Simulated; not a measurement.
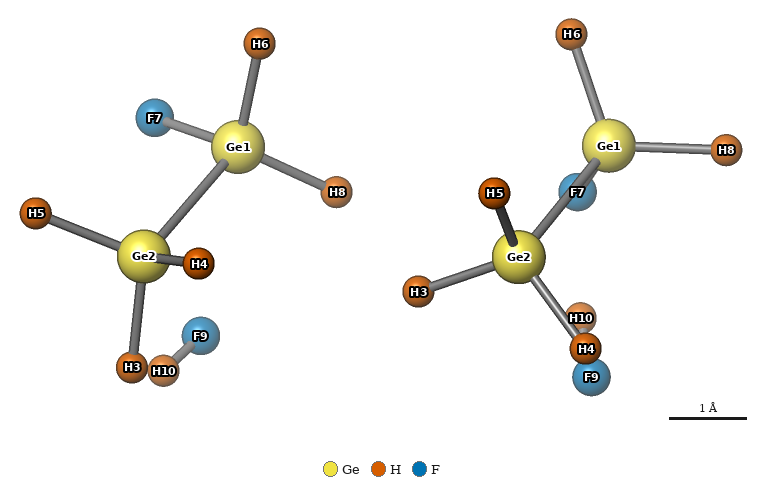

Two geometries of Ge$_{2}$H$_{6}$F$_{2}$, drawn at one scale. One is the start of a relaxation, the other its converged end. The picture is a ball-and-stick view, seen from a free direction.

Method: RKS BHLYP/def2-SVP. Set-up: no spin polarisation; force threshold 0.03 eV/Å; at most 50 steps.

**Which one is relaxed?**

The right one is the relaxed one. The run was meant to prepare an end point of a later path (reaction) calculation, from a guessed geometry; whether the relaxed structure still is that end point isn't judged here. The largest move after the best rigid fit is that of H3, 1.58 Å. By element the largest moves are H 1.58 Å, F 1.14 Å, Ge 0.14 Å. Near-neighbour distances that change, for instance: Ge1–F7 1.737 → 1.780 Å, Ge1–Ge2 2.408 → 2.431 Å, Ge2–H3 1.541 → 1.526 Å, F9–H10 0.918 → 0.929 Å. Bond angles that change, for instance: Ge2–Ge1–H6 109.5° → 115.3°, Ge1–Ge2–H3 113.3° → 108.3°, F7–Ge1–H8 108.9° → 104.0°. Among other motions, groups turn about Ge1–Ge2 by about 105°. After 25 accepted moves (32 points after the start) the energy has fallen by 0.459 eV. The largest force component goes from 0.26 to 0.0077 eV/Å. The line search rejected the trial steps at points 2, 7, 11, 24, 25, 28, 31 of the run, counted from 0.

Run time: a run of the BHLYP/def2-SVP relaxation behind this (10 atoms in its input) took 72 s (wall time) on 4 threads of Arm Neoverse V2, with a peak memory of 0.34 GiB. Command: `dft run input.yaml --threads 4 --pin off --max-ram 5120MiB --backend cpu --events-out ev --progress --plain --runs-dir out`. The host was shared, and the program was a development build.
